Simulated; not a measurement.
# Pair distribution of 96B₂O₃–4CaO (mol %) glass

A 96B₂O₃–4CaO (mol %) glass at 2.11 g/cm³. The cell comes from a melt at 3000 K, run with Guillot and Sator's pair potential (2007) with the boron terms of Wang and co-workers (2018) and cooled to 300 K at 300 K/ps. After that the atoms were relaxed with PBE in the fixed cell. g(r) compares the number of pairs at each distance with that of a uniform spread of atoms, here smoothed by 0.09 Å. Other pairs aren't drawn.

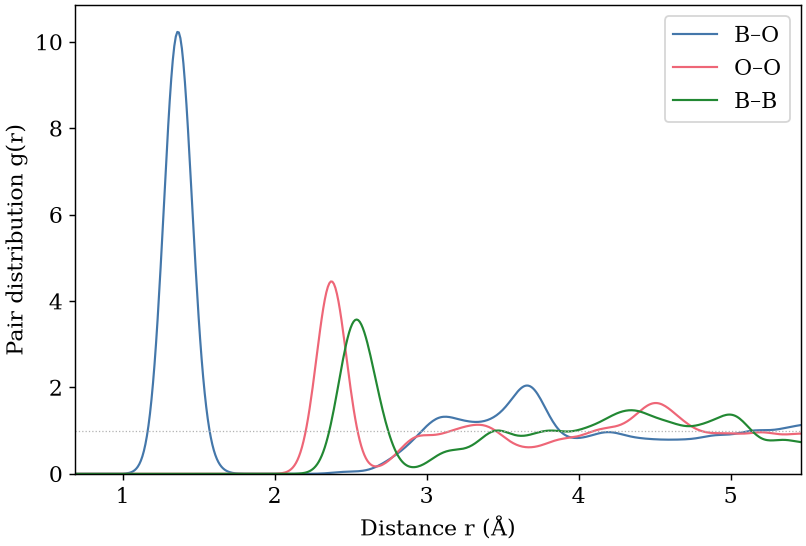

The B–O bonds average 1.38 Å, with a spread of 0.03 Å, and no B–O pair lies between 1.53 and 2.45 Å, so neighbours can be counted without a choice of cutoff: 3.04 for each B atom on average. Real B₂O₃ glass holds many flat rings of three boron atoms (boroxol rings); in this cell there are none. Beyond 5.5 Å, half the width of the box, the cell's own copies would show.

Unless a measurement is named, the values are calculated.

Run time: 4.7 min on 4 threads of Arm Neoverse V2, shared host (relaxation of atoms, PBE, CaB46O70, 117 atoms, k-mesh 1×1×1, cutoff 420 eV).
